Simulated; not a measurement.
# honeycomb BP monolayer: electron bands in an electric field

Honeycomb BP monolayer; a = 3.206 Å in the plane. Computed with PBE (a plane-wave cutoff of 420 eV and 18 × 18 × 1 k-points). The field stands at right angles to the layer. Each panel has its zero at its own valence-band top.

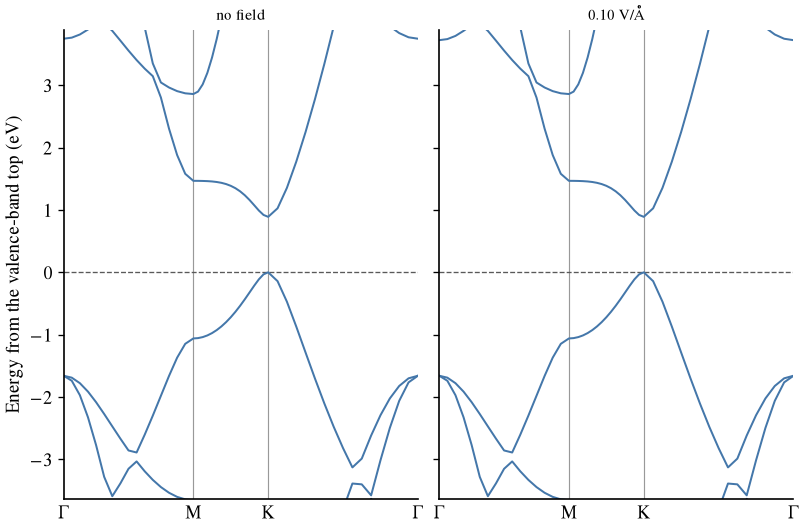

| field | gap on the path (eV) | smallest vertical gap (eV) | valence top | conduction bottom |
| --- | --- | --- | --- | --- |
| no field | 0.89 | 0.89 | K | K |
| 0.10 V/Å | 0.89 | 0.89 | K | K |

The gap on this path changes by less than 0.01 eV. PBE as a rule gives too small a gap, so the measured one is probably larger.

What the underlying runs cost (PBE-D3(BJ), BP, 2 atoms, k-mesh 18×18×1, cutoff 420 eV), all on 2 threads of Arm Neoverse V1, shared host:

| run | wall time |
| --- | --- |
| SCF, bands and DOS | 5.2 s |
| SCF and bands | 5.6 s |
